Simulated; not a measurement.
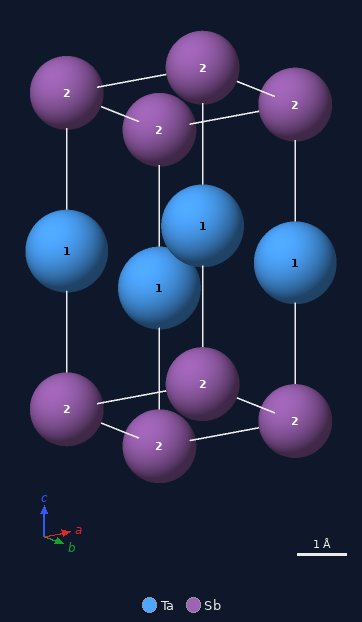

Fig. 1: The input geometry (spheres-only view of the cell of the calculation, seen at an oblique angle; atoms are numbered from 1 in the order of the input).

## Run report: TaSb, single-point calculation

TaSb (2 atoms in the cell), computed with DFT PBE, scalar-relativistic, plane waves, PAW, no spin polarisation.

Figures and captions count atoms from 1; the log counts them from 0 in places.

### Input file
```yaml
crystal:
  lattice:
    - [3.413618123, 0.0, 0.0]
    - [0.0, 3.413618123, 0.0]
    - [0.0, 0.0, 6.827236246]
  atoms:
    - { symbol: Ta, position: [0.0, 0.0, 0.5] }
    - { symbol: Sb, position: [0.0, 0.0, 0.0] }
basis:
  ecutwfc: 420
kpoints:
  mp_grid: { grid: [6, 6, 4] }
hamiltonian:
  xc: pbe
scf:
  occupations: { method: gaussian, width: 0.1 }
output:
  forces: true
  stress: true
  eigenvalues: true
```

### Output
```
Engine: dft, aarch64-unknown-linux-gnu
Pseudopotentials: kind: paw
Pseudopotential: Ta, paw, valence charge 13, recommended cutoff 420 eV (normal), Ta.paw
Pseudopotential: Sb, paw, valence charge 15, recommended cutoff 420 eV (normal), Sb.paw
Functional definition: PBE
  parameter kappa = 0.804
  parameter beta = 0.06672455060314922
  exchange = pbe_x(kappa = kappa, mu = beta*pi^2/3)
  correlation = pbe_c(beta = beta)
Crystal: 2 atoms, lattice volume = 79.556 Å³
Basis set: ecut = 420 eV, 1555 PW (Γ), exchange–correlation on 48×48×96 points (8 copies of the dense FFT grid, shifted against one another)
Bands: 18, of which v1, the nominal top of the filled ones, is band 14 counted from 1 (13 counted from 0)
Symmetry: 16 space group operations
Space group: P4/mmm (ITA 123), of the structure as read, at distance tolerance 4.3e-5 Å
k-points: 30 of 144
Non-local potential: Ta, projectors of the file, l = 0: 3, l = 1: 2, l = 2: 2, l = 3: 1
Non-local potential: Sb, projectors of the file, l = 0: 2, l = 1: 2, l = 2: 2, l = 3: 2
PAW form: soft (Blöchl's): semilocal exchange-correlation on the pseudo side does not see the compensation charge
PAW one-centre angular grid: Ta, 590 points (default); XC on 64 Gauss nodes
PAW one-centre angular grid: Sb, 590 points (default); XC on 64 Gauss nodes
Initial density: superposition of atomic densities (neutral atoms: chi_scale 0, normalization atom), corrected by the library's trained network
Initial wavefunctions: pseudopotential atomic-orbital guess
Functional: x = pbe(κ = 0.804, μ = 0.2195149727645171), c = pbe(β = 0.06672455060314922)
SCF iter   1: F=—  HF=-16412.525503 eV  |F-HF|=—  |Δ(HF+E_count)|=         —  Δρ=1.07e-2  dr2=5.78e-1  ethr=1.77e-3  ⟨swp⟩=5.7  Hψ=2706  notcnv=0
preconditioner: auto → Kerker (q_TF=auto, 2.292 Å⁻¹)  [metal: Δε(μ)=0.043 eV  Ē_g=3.951 eV  σ=0.100 eV  W_gap=0.24  n_scr=16 (ndim 8)  ℏωp=13.2 eV  f_vac=0.001  D(μ)=4.18/eV (n_scr^D=38)]
SCF iter   2: F=—  HF=-16412.465266 eV  |F-HF|=—  |Δ(HF+E_count)|=   6.02e-2  Δρ=3.92e-3  dr2=8.91e-2  ethr=1.77e-3  ⟨swp⟩=1.2  Hψ=788  notcnv=0
SCF iter   3: F=—  HF=-16412.453985 eV  |F-HF|=—  |Δ(HF+E_count)|=   1.13e-2  Δρ=1.74e-3  dr2=1.19e-2  ethr=3.18e-4  ⟨swp⟩=1.2  Hψ=550  notcnv=0  defer=1
SCF iter   4: F=—  HF=-16412.451794 eV  |F-HF|=—  |Δ(HF+E_count)|=   2.19e-3  Δρ=5.56e-4  dr2=5.64e-4  ethr=4.25e-5  ⟨swp⟩=1.5  Hψ=562  notcnv=0  defer=1
SCF iter   5: F=—  HF=-16412.451784 eV  |F-HF|=—  |Δ(HF+E_count)|=   9.42e-6  Δρ=2.00e-4  dr2=4.79e-5  ethr=2.01e-6  ⟨swp⟩=2.0  Hψ=658  notcnv=0  defer=1
SCF iter   6: F=—  HF=-16412.451827 eV  |F-HF|=—  |Δ(HF+E_count)|=   4.30e-5  Δρ=5.12e-5  dr2=3.12e-6  ethr=1.71e-7  ⟨swp⟩=2.0  Hψ=679  notcnv=0  defer=2
SCF iter   7: F=—  HF=-16412.451830 eV  |F-HF|=—  |Δ(HF+E_count)|=   3.14e-6  Δρ=1.23e-5  dr2=1.33e-7  ethr=1.11e-8  ⟨swp⟩=2.0  Hψ=690  notcnv=0  defer=2
SCF iter   8: F=-16412.451831 eV  HF=-16412.451831 eV  |F-HF|=4.33e-10  |Δ(HF+E_count)|=   1.58e-7  Δρ=3.58e-6  dr2=1.19e-8  ethr=3.57e-10  ⟨swp⟩=5.6  Hψ=2099  notcnv=0
SCF 1 converged in 8 iterations: F = -16412.451831 eV  dr2 = 1.19e-8
  greatest PAW one-centre occupation: 0.999 electrons in one spin orbital (limit 2), on the Ta atom at site 0 (counted from 0), in its partial waves of l = 0
```

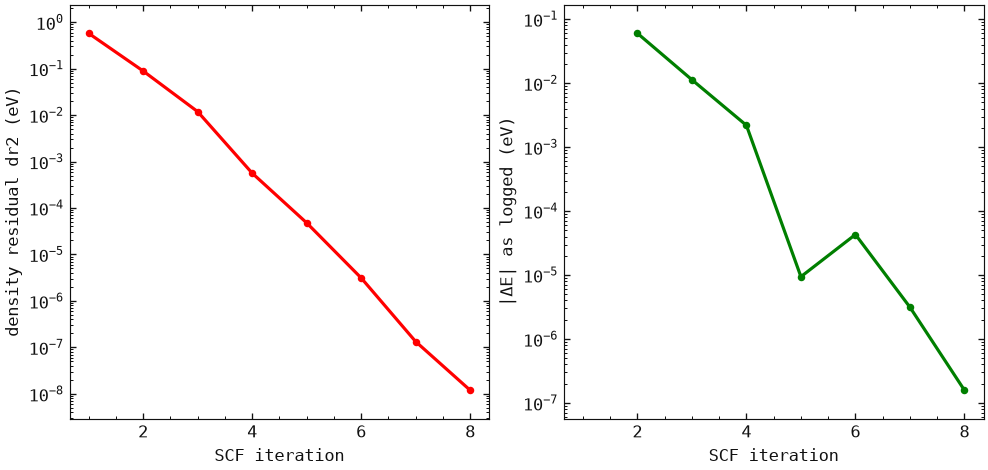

Fig. 2: Convergence of the self-consistent field: density residual dr2 and size of the energy change against the SCF iteration. The residual falls at every step.

```
SCF converged after 8 iterations
Free energy (F): -16412.451831 eV
Harris-Foulkes:  -16412.451831 eV  (|F-HF|=4.33e-10)
Internal energy: -16412.425592 eV  (E = F + TS)
E sigma→0 (E₀):  -16412.438711 eV
Entropy (-TS):   -0.026238 eV (-13.119 meV/atom)
Fermi energy:    6.656745 eV
--- Per-component energies (eV) ---
  E_band       = -485.722357
  E_kinetic    = 556.436733
  E_local      = -2828.398324  (includes V_loc(G=0)·N_el)
  E_nonlocal   = 373.998631
  E_hartree    = 1152.156025
  E_xc         = -348.049702
  E_vxc        = -288.412668  (∫ρ·V_xc dr)
  E_paw        = -12969.465645  (= ΣΔE_a)
  E_vpaw       = -603.654417  (= ΣTr[D̂ρ^β])
  E_aug_tail   = 0.000149  (compensation charges beyond the density's cutoff)
  E_ewald      = -2349.103459
  E_smearing   = -0.026238  (= −TS)
  E_closure    = 0.000000  (closes the sum)
  Σ components = -16412.451831   (vs F -16412.451831, Δ=0.00e0)
--- Forces (eV/Å), atoms counted from 1 ---
  atom   1  Ta     0.00000000    -0.00000000     0.00000000
  atom   2  Sb     0.00000000     0.00000000     0.00000000
  max |Σ_I F_I| component: 3.20e-31 eV/Å
--- Stress (GPa, compression-positive) ---
      -16.487140       0.000000       0.000000
        0.000000     -16.487140       0.000000
        0.000000       0.000000     -16.177732
  P = ⅓ Tr σ = -16.3840 GPa (-163.840 kbar)
--- Band table (eV; the first three rows and the last of 30) ---
  k-point 0: bands = ["-62.4815", "-29.0097", "-28.6863", "-28.6863", "-22.5120", "-22.4536", "-22.3627", "-22.3627", "-22.3596", "-3.4759", "2.7543", "3.8610", "5.5106", "6.6389", "8.0328", "8.0328", "9.0076", "9.5161"]
  k-point 1: bands = ["-62.4815", "-29.0098", "-28.6863", "-28.6863", "-22.5120", "-22.4536", "-22.3627", "-22.3627", "-22.3593", "-3.4399", "2.1817", "4.3161", "5.5115", "7.2999", "7.9476", "7.9476", "9.0075", "9.6777"]
  k-point 2: bands = ["-62.4815", "-29.0099", "-28.6863", "-28.6863", "-22.5120", "-22.4536", "-22.3627", "-22.3627", "-22.3590", "-3.4025", "1.8151", "4.5332", "5.5125", "7.8743", "7.8743", "8.7012", "9.0075", "9.5092"]
  k-point 29: bands = ["-62.4736", "-28.9890", "-28.7954", "-28.7954", "-22.4861", "-22.4223", "-22.3776", "-22.3776", "-22.3265", "-0.2993", "4.3914", "4.3914", "5.1994", "5.3561", "6.9067", "6.9067", "9.6651", "9.6651"]
```

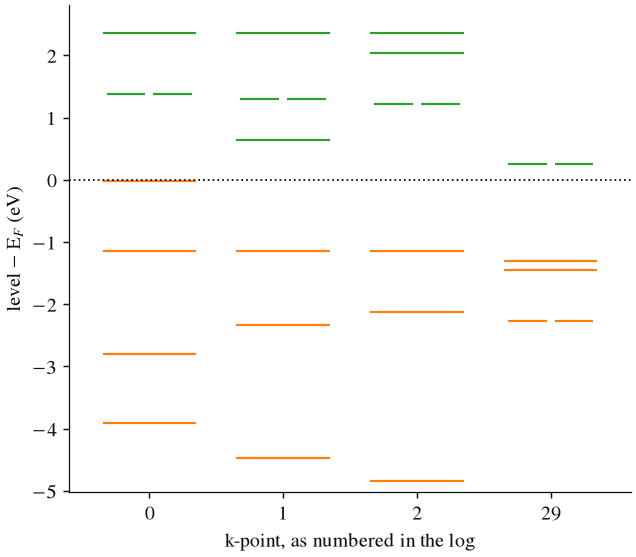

Fig. 3: Kohn–Sham levels near the Fermi level (dotted) at the few k-points that the log prints; levels within 0.02 eV of each other stand side by side. The system is metallic on the full mesh.

### Summary

```json
{"quantity": "outcome", "value": "converged"}
{"quantity": "space group (tolerance 0.01 Å)", "value": "P4/mmm (123)"}
{"quantity": "electrons treated", "value": "28"}
{"quantity": "free energy", "value": "−16412.4518 eV"}
{"quantity": "Fermi energy", "value": "6.657 eV"}
{"quantity": "gap on the k-point mesh", "value": "none (metallic)"}
{"quantity": "pressure", "value": "−16.38 GPa"}
{"quantity": "largest force (length of the vector)", "value": "under 0.001 eV/Å"}
{"quantity": "hardware", "value": "1 thread of an Arm (aarch64) CPU, shared host"}
{"quantity": "wall time", "value": "1.9 s"}
{"quantity": "peak memory", "value": "0.34 GiB"}
```

### Remarks

Spin–orbit coupling is left out, which matters for Ta. The cell is under a tension of 16.4 GPa at this level, so it is not at its equilibrium volume.
